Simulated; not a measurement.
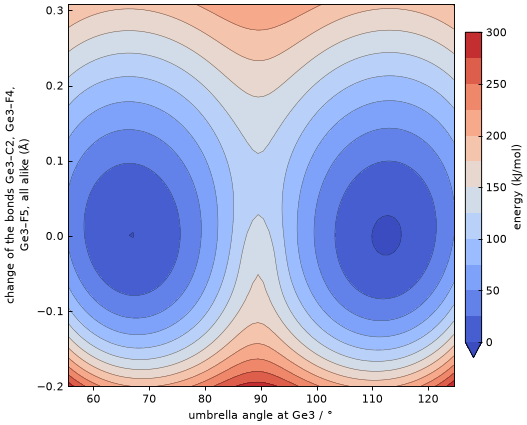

CF2GeN, SMILES N#[C][Ge]([F])[F], spin multiplicity 2. 
- Coordinates scanned: (1) umbrella angle at Ge3 (between each of its bonds and their common axis; 90 is planar); (2) change of the bonds Ge3–C2, Ge3–F4, Ge3–F5, all alike.
- Nothing is relaxed (all other coordinates rigid).
- The scan uses a 15 × 15 grid.
- Points are written as (first, second).
- Energies: kJ/mol, counted from the lowest grid point.
- Theory: UKS PBE-D4/def2-SVP.

Drawn: filled contours. Between grid points the surface is interpolated.

The lowest grid point is at (114.7°, 0.018 Å). A higher local minimum lies near (65.3°, 0.018 Å) (1.4 kJ/mol above the lowest at that grid point). The highest grid point, (124.6°, −0.200 Å), lies 294 kJ/mol above the lowest. On the interpolated surface the easiest way out of the lowest well to the well at about (67°, 0.00 Å) passes a barrier of about 123 kJ/mol. Round the minimum the two coordinates are weakly coupled (coupling −0.06 in units of the two stiffnesses).

The system is changed to CCl2GeN, SMILES N#[C][Ge]([Cl])[Cl], spin multiplicity 2; the new grid has 15 × 15 points, laid about the new relaxed structure.

> What does this change do to the map?

The minimum (interpolated where it lies between grid points) moves from about (113°, 0.000 Å) to about (112°, 0.000 Å). The easiest pass out of the lowest well goes from about 123 to about 104 kJ/mol on the interpolated surfaces. The curvature at the minimum changes from about 22 to 20 eV/rad² along the first coordinate and from about 69 to 44 eV/Å² along the second coordinate.

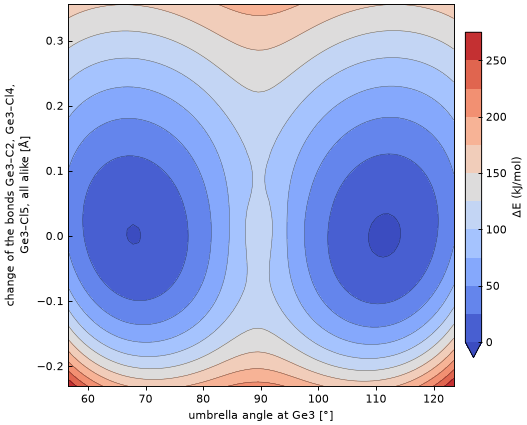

The map after the change, on a colour scale of its own. The picture shows filled contours. Between grid points the surface is interpolated.

Timing: of two timed runs behind this (inputs of 5 atoms), the shorter needed 14 min of wall time and the longer 18 min, on one thread of Arm Neoverse V2 or Intel Xeon 6975P-C (Granite Rapids). Launch command: `dft run input.yaml --threads 1 --pin off --max-ram 2560MiB --backend cpu --events-out ev --progress --plain --runs-dir out`. The hosts were shared, and the program was a development build.
